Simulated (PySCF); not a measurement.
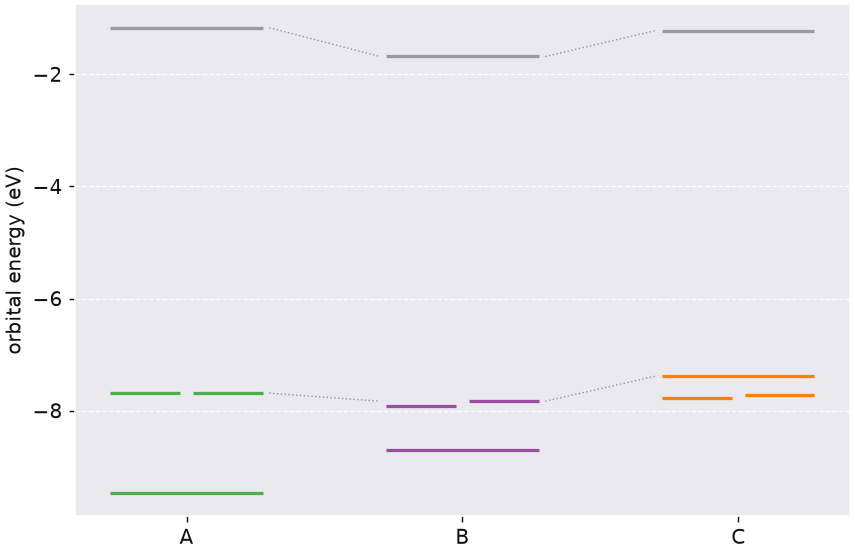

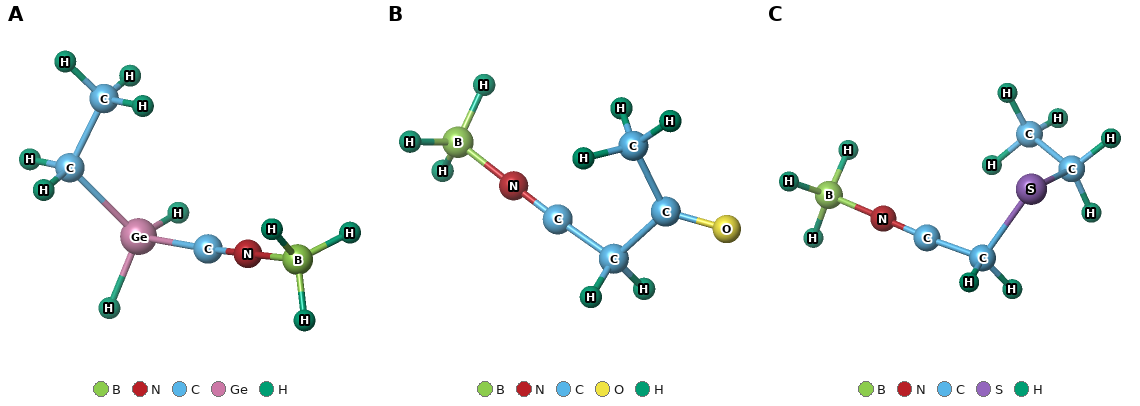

Related molecules: A is C₃H₁₀BGeN, SMILES [BH3-][N+]#[C][GeH2][CH2]C, singlet; B is C₄H₈BNO, SMILES [BH3-][N+]#CCC(C)=O; C is C₄H₁₀BNS, SMILES [BH3-][N+]#CCSCC. Frontier orbital energies, PBE0/def2-SVPD in PySCF, at a GFN2-xTB geometry (no frequency check); drawn are at most three filled levels and, in grey, the LUMO with any level within 0.03 eV of it; dotted lines join the HOMOs and the LUMOs.

What does the change do to the frontier levels?

From A to B the HOMO falls by 0.14 eV and the LUMO falls by 0.51 eV, so the separation goes from 6.52 to 6.15 eV. From A to C the HOMO rises by 0.30 eV and the LUMO falls by 0.05 eV, so the separation goes from 6.52 to 6.16 eV.

Limits of at least one run: one conformer of a flexible molecule; the tight-binding geometry is rougher than a DFT one and adds to the error.

Timing: 3 timed runs behind this (TDDFT PBE0/def2-SVPD; inputs of 15 to 17 atoms) took 60 to 81 s of wall time each, on one thread of Arm Neoverse N1. The hosts were shared, so the times are rough.
